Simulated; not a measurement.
# Band gap of CsPbCl3 (Pm-3m) from density functionals to GW

What gap does each level of theory give for CsPbCl3 (Pm-3m), and in what time?

Calculated with an electronic-structure code; density functionals, hybrids and G0W0, plane waves, PAW.

## Step 1: Starting point

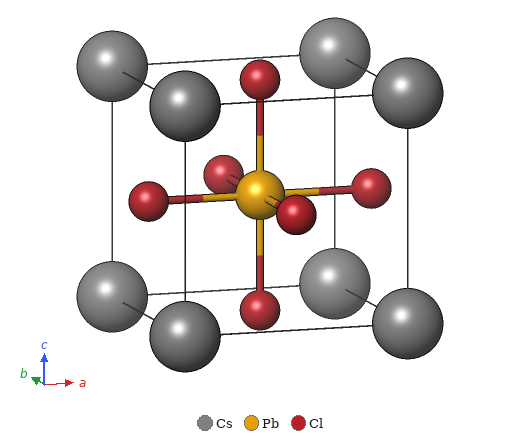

Start, viewed slightly off an axis; caesium grey, lead orange, chlorine red. Some periodic images of atoms are drawn too.

The cell and positions come from the Crystallography Open Database and are kept as given unless a step says otherwise. Spin-orbit coupling is left out unless a step names it. The default PAW set here is soft_2. Its files were made with PBE.

## Step 2: LDA on the 4×4×4 mesh

This step: DFT, LDA, plane waves, PAW.

File input.yaml:

```yaml
crystal:
  lattice:
    - [5.605, 0.0, 0.0]
    - [0.0, 5.605, 0.0]
    - [0.0, 0.0, 5.605]
  atoms:
    - { symbol: Cs, position: [0.0, 0.0, 0.0] }
    - { symbol: Pb, position: [0.5, 0.5, 0.5] }
    - { symbol: Cl, position: [0.5, 0.5, 0.0] }
    - { symbol: Cl, position: [0.0, 0.5, 0.5] }
    - { symbol: Cl, position: [0.5, 0.0, 0.5] }
kpoints:
  mp_grid: { grid: [4, 4, 4] }
  band_path:
    path: [[0.0, 0.0, 0.0], [0.0, 0.5, 0.0], [0.5, 0.5, 0.0], [0.5, 0.5, 0.5]]
    npoints: 1
hamiltonian:
  xc: lda
scf:
  occupations: { method: fixed }
  n_extra_bands: 5
output:
  eigenvalues: true
```

Command:

```sh
> dft run input.yaml --threads 3 --pin off --max-ram 64512MiB --backend cuda --events-out ev --progress --plain --runs-dir out --devices 1 --max-vram 24GiB  # rebuilt from the run's record
```

Numbers of over 12 decimals in the logs are rounded to 6 here.

Output:

```text
scf.n_extra_bands = 5 over 22 filled bands (N_el = 44.0): the run solves 27 bands
GPUs: using 1 of 1 available (devices: 1).
Engine: dft, x86_64-unknown-linux-gnu
Pseudopotentials: kind: paw
Pseudopotential: Cs, paw, valence charge 9, recommended cutoff 420 eV (normal), Cs.paw
Pseudopotential: Pb, paw, valence charge 14, recommended cutoff 420 eV (normal), Pb.paw
Pseudopotential: Cl, paw, valence charge 7, recommended cutoff 420 eV (normal), Cl.paw
Functional definition: SPW92
  exchange = slater_x
  correlation = pw_c
device memory: the entry about to start is reckoned to put 1.4 GiB on a device that reports 65.0 GiB free (of which the cap on the GPU budget leaves the run 24.0 GiB)
GPU FFT provider: cuFFT
GPU libraries: cuBLAS 13.8.2, cuFFT 12.4.0, cuSOLVER 12.3.4
Crystal: 5 atoms, lattice volume = 176.087 Å³
Basis set: ecut = 420 eV, 3407 PW (Γ)
Bands: 27, of which v1, the nominal top of the filled ones, is band 22 counted from 1 (21 counted from 0)
Symmetry: 48 space group operations
Space group: Pm-3m (ITA 221), of the structure as read, at distance tolerance 5.6e-5 Å
k-points: 10 of 64
Non-local potential: Cs, projectors of the file, l = 0: 3, l = 1: 2, l = 2: 2, l = 3: 2
Non-local potential: Pb, projectors of the file, l = 0: 2, l = 1: 2, l = 2: 2, l = 3: 2
Non-local potential: Cl, projectors of the file, l = 0: 2, l = 1: 2, l = 2: 2
PAW form: soft (Blöchl's): semilocal exchange-correlation on the pseudo side does not see the compensation charge
PAW frozen core: Cs, regenerated for the run's functional, and the local potential with it (the file was generated under x = pbe(κ = 0.804, μ = 0.219515), c = pbe(β = 0.066725))
PAW frozen core: Pb, regenerated for the run's functional, and the local potential with it (the file was generated under x = pbe(κ = 0.804, μ = 0.219515), c = pbe(β = 0.066725))
PAW frozen core: Cl, regenerated for the run's functional, and the local potential with it (the file was generated under x = pbe(κ = 0.804, μ = 0.219515), c = pbe(β = 0.066725))
PAW one-centre angular grid: Cs, 194 points (default); XC on 64 Gauss nodes
PAW one-centre angular grid: Pb, 590 points (default); XC on 64 Gauss nodes
PAW one-centre angular grid: Cl, 110 points (default); XC on 64 Gauss nodes
Initial density: superposition of atomic densities (neutral atoms: chi_scale 0, normalization atom), corrected by the library's trained network
Initial wavefunctions: pseudopotential atomic-orbital guess
GPU buffer pool allocated for 64000 grid points (all kernels)
GPU transforms: local potential and band sums: pruned to the plane-wave sphere, on 40×40×40
Functional: x = slater, c = lda
SCF iter   1: F=—  HF=-20246.733946 eV  |F-HF|=—  |Δ(HF+E_count)|=         —  Δρ=5.28e-3  dr2=5.68e-2  ethr=1.77e-3  ⟨swp⟩=4.7  Hψ=1175  notcnv=0  defer=23
preconditioner: auto → Resta (q_TF=auto, 2.165 Å⁻¹)  ε∞=3.0  [insulator: Δε(μ)=1.649 eV  Ē_g=12.934 eV  n_scr=26 (ndim 8)  ℏωp=18.1 eV  f_vac=0.062  ε∞_Penn≈3.0]
SCF iter   2: F=—  HF=-20246.717803 eV  |F-HF|=—  |Δ(HF+E_count)|=   1.61e-2  Δρ=2.46e-3  dr2=8.29e-3  ethr=1.29e-4  ⟨swp⟩=2.9  Hψ=538  notcnv=0  defer=27
SCF iter   3: F=—  HF=-20246.715428 eV  |F-HF|=—  |Δ(HF+E_count)|=   2.38e-3  Δρ=5.94e-4  dr2=6.39e-4  ethr=1.88e-5  ⟨swp⟩=2.7  Hψ=453  notcnv=0  defer=28
SCF iter   4: F=—  HF=-20246.715331 eV  |F-HF|=—  |Δ(HF+E_count)|=   9.68e-5  Δρ=9.85e-5  dr2=2.39e-5  ethr=1.45e-6  ⟨swp⟩=2.5  Hψ=381  notcnv=0  defer=27
SCF iter   5: F=—  HF=-20246.715288 eV  |F-HF|=—  |Δ(HF+E_count)|=   4.33e-5  Δρ=2.78e-5  dr2=2.14e-6  ethr=5.43e-8  ⟨swp⟩=2.8  Hψ=477  notcnv=0  defer=20
SCF iter   6: F=-20246.715288 eV  HF=-20246.715288 eV  |F-HF|=2.17e-9  |Δ(HF+E_count)|=   6.33e-7  Δρ=4.46e-6  dr2=6.38e-8  ethr=2.27e-10  ⟨swp⟩=10.0  Hψ=1482  notcnv=0
SCF 1 converged in 6 iterations: F = -20246.715288 eV  dr2 = 6.38e-8
[...]
concurrent solve slots: 2 of 3 are kept, ahead of what memory takes: no pass of the eigensolver takes more rounds on 2
device memory: the entry about to start is reckoned to put 1.2 GiB on a device that reports 64.9 GiB free (of which the cap on the GPU budget leaves the run 24.0 GiB)
NSCF: frozen V_eff on 4 k-points
SCF converged after 6 iterations
Free energy (F): -20246.715288 eV
Harris-Foulkes:  -20246.715288 eV  (|F-HF|=2.17e-9)
Internal energy: -20246.715288 eV  (E = F + TS)
E sigma→0 (E₀):  -20246.715288 eV
Fermi energy:    3.772330 eV
--- Per-component energies (eV) ---
  E_band       = -245.934366
  E_kinetic    = 911.677886
  E_local      = -2675.599906  (includes V_loc(G=0)·N_el)
  E_nonlocal   = 477.462486
  E_hartree    = 1006.707015
  E_xc         = -709.792402
  E_vxc        = -624.386009  (∫ρ·V_xc dr)
  E_paw        = -16877.735725  (= ΣΔE_a)
  E_vpaw       = -348.510028  (= ΣTr[D̂ρ^β])
  E_aug_tail   = 0.000342  (compensation charges beyond the density's cutoff)
  E_ewald      = -2380.199303
  E_core_change = 0.764318  (= ΣΔE_core)
  E_smearing   = -0.000000  (= −TS)
  E_closure    = -0.000000  (closes the sum)
  Σ components = -20246.715288   (vs F -20246.715288, Δ=0.00e0)
--- Band table (eV; the first three rows and the last of 10) ---
  k-point 0: bands = [... 18 lower, 1.1918, 1.3041, 1.3041, 1.3041, 6.7638, 7.8237, 7.8237, 8.7837, ... 1 higher]
  k-point 1: bands = [... 18 lower, 1.1388, 1.2459, 1.2459, 1.3802, 7.3055, 8.1825, 8.2472, 8.4367, ... 1 higher]
  k-point 2: bands = [... 18 lower, 1.0874, 1.1861, 1.1861, 2.1080, 6.6391, 8.1835, 8.7795, 8.9499, ... 1 higher]
  k-point 9: bands = [... 18 lower, 1.6376, 1.6376, 1.6376, 3.7723, 5.5048, 5.5048, 5.5048, 8.5605, ... 1 higher]
```

Elapsed: 7 s, on 1 × NVIDIA H100 80GB HBM3 (shared by 3 runs) with 3 threads of AMD EPYC 7R13 (Zen 3), shared host; peak memory 0.96 GiB; 7 s of CPU time.

Numbers from this step:

```
gap                  : 1.732 eV
valence top at       : R
conduction bottom at : R
least direct gap     : 1.732 eV
```

Over mesh and listed points the gap is 1.732 eV, direct, at k = (0.500, 0.500, 0.500).

## Step 3: PBEsol on the 4×4×4 mesh

This step: DFT, PBEsol, plane waves, PAW.

input.yaml, as its differences from that of step 2:

```diff
@@ -17,3 +17,3 @@
 hamiltonian:
-  xc: lda
+  xc: pbesol
 scf:
```

Output:

```text
[...]
GPUs: using 1 of 1 available (devices: 1).
[...]
GPU FFT provider: cuFFT
GPU libraries: cuBLAS 13.8.2, cuFFT 12.4.0, cuSOLVER 12.3.4
Crystal: 5 atoms, lattice volume = 176.087 Å³
Basis set: ecut = 420 eV, 3407 PW (Γ)
Bands: 27, of which v1, the nominal top of the filled ones, is band 22 counted from 1 (21 counted from 0)
Symmetry: 48 space group operations
[...]
k-points: 10 of 64
[...]
GPU buffer pool allocated for 64000 grid points (all kernels)
[...]
SCF iter   1: F=—  HF=-20530.606488 eV  |F-HF|=—  |Δ(HF+E_count)|=         —  Δρ=2.97e-3  dr2=2.40e-2  ethr=1.77e-3  ⟨swp⟩=4.7  Hψ=1174  notcnv=0  defer=24
[...]
SCF iter   6: F=-20530.599807 eV  HF=-20530.599807 eV  |F-HF|=5.48e-9  |Δ(HF+E_count)|=   5.85e-7  Δρ=1.85e-6  dr2=7.11e-9  ethr=2.27e-10  ⟨swp⟩=10.9  Hψ=1337  notcnv=0
SCF 1 converged in 6 iterations: F = -20530.599807 eV  dr2 = 7.11e-9
[...]
NSCF: frozen V_eff on 4 k-points
SCF converged after 6 iterations
Free energy (F): -20530.599807 eV
[...]
Internal energy: -20530.599807 eV  (E = F + TS)
E sigma→0 (E₀):  -20530.599807 eV
Fermi energy:    4.023175 eV
[...]
--- Band table (eV; the first three rows and the last of 10) ---
  k-point 0: bands = [... 18 lower, 1.3825, 1.4918, 1.4918, 1.4918, 7.2266, 8.2194, 8.2194, 9.1082, ... 1 higher]
  k-point 1: bands = [... 18 lower, 1.3313, 1.4356, 1.4356, 1.5830, 7.7423, 8.5519, 8.6324, 8.7718, ... 1 higher]
  k-point 2: bands = [... 18 lower, 1.2803, 1.3788, 1.3788, 2.3275, 6.9354, 8.6065, 9.1508, 9.2553, ... 1 higher]
  k-point 9: bands = [... 18 lower, 1.8193, 1.8193, 1.8193, 4.0232, 5.8179, 5.8179, 5.8179, 8.9923, ... 1 higher]
```

Wall time 6.2 s (1 × NVIDIA H100 80GB HBM3 (shared by 3 runs) with 3 threads); peak memory 0.96 GiB.

This step gave:

| Quantity | Value |
| --- | --- |
| gap | 1.795 eV |
| valence top at | R |
| conduction bottom at | R |
| least direct gap | 1.795 eV |

Over mesh and listed points the gap is 1.795 eV, direct, at k = (0.500, 0.500, 0.500). PBEsol against LDA: 1.795 − 1.732 = +0.063 eV, with the same mesh, files and cutoff, and both edges at the same k points.

## Step 4: PBE on the 4×4×4 mesh

Levels along a band path and on the mesh show where this functional puts the band edges.

This step: DFT, PBE, plane waves, PAW.

input.yaml, as its differences from that of step 3:

```diff
@@ -14,8 +14,10 @@
   band_path:
-    path: [[0.0, 0.0, 0.0], [0.0, 0.5, 0.0], [0.5, 0.5, 0.0], [0.5, 0.5, 0.5]]
-    npoints: 1
+    path:
+      - [[0.0, 0.0, 0.0], [0.0, 0.5, 0.0], [0.5, 0.5, 0.0], [0.0, 0.0, 0.0], [0.5, 0.5, 0.5], [0.0, 0.5, 0.0]]
+      - [[0.5, 0.5, 0.5], [0.5, 0.5, 0.0]]
+    npoints: 10
 hamiltonian:
-  xc: pbesol
+  xc: pbe
 scf:
-  occupations: { method: fixed }
+  occupations: { method: fermi_dirac, width: 0.02 }
   n_extra_bands: 5
@@ -23 +25,5 @@
   eigenvalues: true
+  write_density: true
+  write_potential: true
+  elf: true
+  volumetric_format: npy
```

Output:

```text
[...]
GPUs: using 1 of 1 available (devices: 1).
[...]
GPU FFT provider: cuFFT
GPU libraries: cuBLAS 13.8.2, cuFFT 12.4.0, cuSOLVER 12.3.4
Crystal: 5 atoms, lattice volume = 176.087 Å³
Basis set: ecut = 420 eV, 3407 PW (Γ)
Bands: 27, of which v1, the nominal top of the filled ones, is band 22 counted from 1 (21 counted from 0)
Symmetry: 48 space group operations
[...]
k-points: 10 of 64
[...]
--- Band table (eV; the first three rows and the last of 10) ---
  k-point 0: bands = [... 18 lower, 1.4707, 1.5782, 1.5782, 1.5782, 7.4574, 8.3927, 8.3927, 9.3016, ... 1 higher]
  k-point 1: bands = [... 18 lower, 1.4216, 1.5234, 1.5234, 1.6772, 7.9622, 8.7426, 8.7971, 8.9438, ... 1 higher]
  k-point 2: bands = [... 18 lower, 1.3729, 1.4678, 1.4678, 2.4264, 7.1389, 8.7953, 9.3025, 9.4428, ... 1 higher]
  k-point 9: bands = [... 18 lower, 1.8981, 1.8981, 1.8981, 4.1221, 6.0485, 6.0485, 6.0485, 9.2141, ... 1 higher]
[key lines of the parts left out:]
SCF converged after 6 iterations
Free energy (F): -20823.254648 eV
Fermi energy:    5.074309 eV
```

It took 5.2 s on 1 × NVIDIA H100 80GB HBM3 (shared by 3 runs) with 3 threads; peak memory 0.98 GiB.

This step gave:

| Quantity | Value |
| --- | --- |
| gap | 1.926 eV |
| valence top at | R |
| conduction bottom at | R |
| least direct gap | 1.926 eV |

Over mesh and path the gap is 1.926 eV, direct, at k = (0.500, 0.500, 0.500). PBE against PBEsol: 1.926 − 1.795 = +0.131 eV, with the same mesh, files and cutoff, and both edges at the same k points.

## Step 5: PBE+SOC on the 4×4×4 mesh

This run has two-component orbitals with spin-orbit coupling.

This step: DFT, PBE with spin-orbit coupling, plane waves, PAW.

input.yaml, the sections that differ from step 4:

```yaml
kpoints:
  mp_grid: { grid: [4, 4, 4] }
  band_path:
    path: [[0.0, 0.0, 0.0], [0.0, 0.5, 0.0], [0.5, 0.5, 0.0], [0.5, 0.5, 0.5]]
    npoints: 1
scf:
  occupations: { method: fixed }
  n_extra_bands: 10
magnetization:
  noncollinear: true
  spin_orbit: true
# crystal, hamiltonian, output: as in step 4
```

Output:

```text
[...]
GPUs: using 1 of 1 available (devices: 1).
[...]
non-collinear run that drives no moment, with spin-orbit: no starting moment large enough to seed its density (crystal.atoms[].spin), no starting occupations that ask for one, no magnetisation constraint and no magnetic field, so the semilocal B_xc is pinned to zero
[...]
GPU FFT provider: cuFFT
[...]
k-point 0: bands = [... 40 lower, 1.6106, 1.6106, 1.6106, 1.6106, 7.4497, 7.4497, 8.3816, 8.3816, ... 6 higher]
  k-point 1: bands = [... 40 lower, 1.5502, 1.5502, 1.6842, 1.6842, 7.8695, 7.8695, 8.2080, 8.2080, ... 6 higher]
  k-point 2: bands = [... 40 lower, 1.4802, 1.4802, 2.4369, 2.4369, 6.7531, 6.7531, 8.7068, 8.7068, ... 6 higher]
  k-point 9: bands = [... 40 lower, 1.9000, 1.9000, 4.1448, 4.1448, 4.8403, 4.8403, 6.4861, 6.4861, ... 6 higher]
[key lines of the parts left out:]
SCF converged after 8 iterations
Magnetization: |M| = 0.0000 μB,  M = (+0.0000, +0.0000, +0.0000) μB
Free energy (F): -20865.946326 eV
Fermi energy:    4.144840 eV
```

Run time: 5 s. Hardware: 1 × NVIDIA H100 80GB HBM3 (shared by 3 runs) with 3 threads; peak memory 1.1 GiB.

Numbers from this step:

| Item | Value |
| --- | --- |
| gap | 0.6955 eV |
| valence top at | R |
| conduction bottom at | R |
| least direct gap | 0.6955 eV |

Over mesh and listed points the gap is 0.695 eV, direct, at k = (0.500, 0.500, 0.500). PBE+SOC against PBE: 0.695 − 1.926 = −1.231 eV, with the same mesh, set of files (read in its fully relativistic form for the spin-orbit run) and cutoff, and both edges at the same k points. The spin-orbit run sees mesh and listed points alone, so its gap is an upper bound: the coupling can move an edge off these points, and the change over the zone, its sign included where it is small, is not known.

## Step 6: r2SCAN on the 4×4×4 mesh

r2SCAN is a meta-GGA: it depends on the kinetic-energy density as well as on the density and its gradient.

This step: DFT, r2SCAN, plane waves, PAW.

input.yaml, the sections that differ from step 5:

```yaml
hamiltonian:
  xc: r2scan
scf:
  occupations: { method: fixed }
  n_extra_bands: 5
output:
  eigenvalues: true
# crystal, kpoints: as in step 5
# magnetization: removed
```

Output:

```text
[...]
GPUs: using 1 of 1 available (devices: 1).
[...]
GPU FFT provider: cuFFT
GPU libraries: cuBLAS 13.8.2, cuFFT 12.4.0, cuSOLVER 12.3.4
Crystal: 5 atoms, lattice volume = 176.087 Å³
Basis set: ecut = 500 eV, 4457 PW (Γ), exchange–correlation on 180×180×180 points (64 copies of the dense FFT grid, shifted against one another)
[...]
--- Band table (eV; the first three rows and the last of 10) ---
  k-point 0: bands = [... 18 lower, 1.0569, 1.1693, 1.1693, 1.1693, 7.7084, 8.5144, 8.5144, 9.5095, ... 1 higher]
  k-point 1: bands = [... 18 lower, 1.0086, 1.1138, 1.1138, 1.3045, 8.2169, 8.9266, 8.9320, 9.1209, ... 1 higher]
  k-point 2: bands = [... 18 lower, 0.9603, 1.0575, 1.0575, 2.1210, 7.3283, 9.0301, 9.4541, 9.6607, ... 1 higher]
  k-point 9: bands = [... 18 lower, 1.4963, 1.4963, 1.4963, 3.9195, 6.2083, 6.2083, 6.2083, 9.5614, ... 1 higher]
[key lines of the parts left out:]
SCF converged after 6 iterations
Free energy (F): -20866.130419 eV
Fermi energy:    3.919524 eV
```

It took 6.3 s on 1 × NVIDIA H100 80GB HBM3 (shared by 3 runs) with 3 threads; peak memory 1.2 GiB; 4.5 s of CPU time.

This step gave:

```
gap                  : 2.289 eV
valence top at       : R
conduction bottom at : R
least direct gap     : 2.289 eV
```

Over mesh and listed points the gap is 2.289 eV, direct, at k = (0.500, 0.500, 0.500). r2SCAN against PBE: 2.289 − 1.926 = +0.363 eV. The runs also differ in plane-wave cutoff (420 eV and 500 eV), so how much of this comes from the functional alone is not known.

## Step 7: HSE06 on the 4×4×4 mesh

HSE06 mixes in a quarter of exact exchange at short range.

This step: DFT, HSE06, plane waves, PAW.

input.yaml, as its differences from that of step 6:

```diff
@@ -17,3 +17,3 @@
 hamiltonian:
-  xc: r2scan
+  xc: hse06
 scf:
```

Output:

```text
[...]
GPUs: using 1 of 1 available (devices: 1).
[...]
davidson cushion auto → on  (no smearing: the cushion is to keep the highest requested band from converging to the state above it; pin scf.eigensolver.cushion to override)
[...]
GPU FFT provider: cuFFT
GPU libraries: cuBLAS 13.8.2, cuFFT 12.4.0, cuSOLVER 12.3.4
Crystal: 5 atoms, lattice volume = 176.087 Å³
Basis set: ecut = 420 eV, 3407 PW (Γ)
[...]
E sigma→0 (E₀):  -20833.958112 eV
Fermi energy:    3.714982 eV
[...]
--- Band table (eV; the first three rows and the last of 10) ---
  k-point 0: bands = [... 18 lower, 0.4674, 0.6039, 0.6039, 0.6039, 7.7666, 8.7125, 8.7125, 9.6819, ... 1 higher]
  k-point 1: bands = [... 18 lower, 0.4173, 0.5426, 0.5426, 0.8045, 8.2902, 9.1069, 9.1374, 9.3550, ... 1 higher]
  k-point 2: bands = [... 18 lower, 0.3667, 0.4805, 0.4805, 1.7453, 7.4625, 9.1538, 9.6726, 9.9242, ... 1 higher]
  k-point 9: bands = [... 18 lower, 0.9305, 0.9305, 0.9305, 3.7150, 6.3139, 6.3139, 6.3139, 9.5845, ... 1 higher]
[key lines of the parts left out:]
Free energy (F): -20833.958112 eV
```

Run time: 27 s. Hardware: 1 × NVIDIA H100 80GB HBM3 (shared by 3 runs) with 3 threads; peak memory 1.3 GiB.

Numbers from this step:

| Item | Value |
| --- | --- |
| gap | 2.599 eV |
| valence top at | R |
| conduction bottom at | R |
| least direct gap | 2.599 eV |
| exact-exchange fraction | 0.25 |

Over mesh and listed points the gap is 2.599 eV, direct, at k = (0.500, 0.500, 0.500). HSE06 against PBE: 2.599 − 1.926 = +0.673 eV, with the same mesh, files and cutoff, and both edges at the same k points.

## Step 8: PBE0 on the 4×4×4 mesh

PBE0 mixes in a quarter of exact exchange at all distances.

This step: DFT, PBE0, plane waves, PAW.

input.yaml, as its differences from that of step 7:

```diff
@@ -17,3 +17,3 @@
 hamiltonian:
-  xc: hse06
+  xc: pbe0
 scf:
```

Output:

```text
[...]
GPUs: using 1 of 1 available (devices: 1).
[...]
GPU FFT provider: cuFFT
GPU libraries: cuBLAS 13.8.2, cuFFT 12.4.0, cuSOLVER 12.3.4
Crystal: 5 atoms, lattice volume = 176.087 Å³
Basis set: ecut = 420 eV, 3407 PW (Γ)
Bands: 27, of which v1, the nominal top of the filled ones, is band 22 counted from 1 (21 counted from 0)
Symmetry: 48 space group operations
[...]
k-points: 10 of 64
[...]
E sigma→0 (E₀):  -20830.562860 eV
Fermi energy:    3.390430 eV
[...]
--- Band table (eV; the first three rows and the last of 10) ---
  k-point 0: bands = [... 18 lower, 0.0648, 0.2040, 0.2040, 0.2040, 8.1113, 9.0699, 9.0699, 10.0417, ... 1 higher]
  k-point 1: bands = [... 18 lower, 0.0135, 0.1412, 0.1412, 0.4144, 8.6410, 9.4653, 9.4992, 9.7195, ... 1 higher]
  k-point 2: bands = [... 18 lower, -0.0378, 0.0773, 0.0773, 1.3781, 7.8032, 9.5149, 10.0402, 10.2984, ... 1 higher]
  k-point 9: bands = [... 18 lower, 0.5359, 0.5359, 0.5359, 3.3904, 6.6373, 6.6373, 6.6373, 9.9414, ... 1 higher]
[key lines of the parts left out:]
Free energy (F): -20830.562860 eV
```

The job ended after 22 s (1 × NVIDIA H100 80GB HBM3 (shared by 3 runs) with 3 threads; peak memory 1.3 GiB).

This step gave:

| Property | Result |
| --- | --- |
| gap | 3.247 eV |
| valence top at | R |
| conduction bottom at | R |
| least direct gap | 3.247 eV |
| exact-exchange fraction | 0.25 |

Over mesh and listed points the gap is 3.247 eV, direct, at k = (0.500, 0.500, 0.500). PBE0 against HSE06: 3.247 − 2.599 = +0.648 eV, with the same mesh, files and cutoff, and both edges at the same k points.

[end of part 1 of 2]

[Paths, hosts, dates, memory and timing lines, banners, echoed tables and standing remarks are left out of the program output.]

[Logs are printed without paths, hosts, clocks, repeated set-up lines and the standing remarks that a program may print on its own settings, such as how far it seeks lower states.]

[Runs of the session that timed out or met a known fault of the program may be left out.]

[Cells called generated may have been cut or substituted from an entry of the Crystallography Open Database or the Materials Project.]

[Hosts, paths, dates, database ids (printed as entryN), source tags and the programs' standing remarks are cut or masked in the printed files.]

[Where an RPA ε∞ is given, it is that of the G0W0 mesh and is not shown converged in it. Names of k-points follow the symmetry that the program found, which can be lower than the space group named. Band edges on a path are those of the sampled points; other points can move an edge, and change direct to indirect where valleys lie close.]

[Hybrid gaps are those of their k-mesh and are not shown converged in it.]
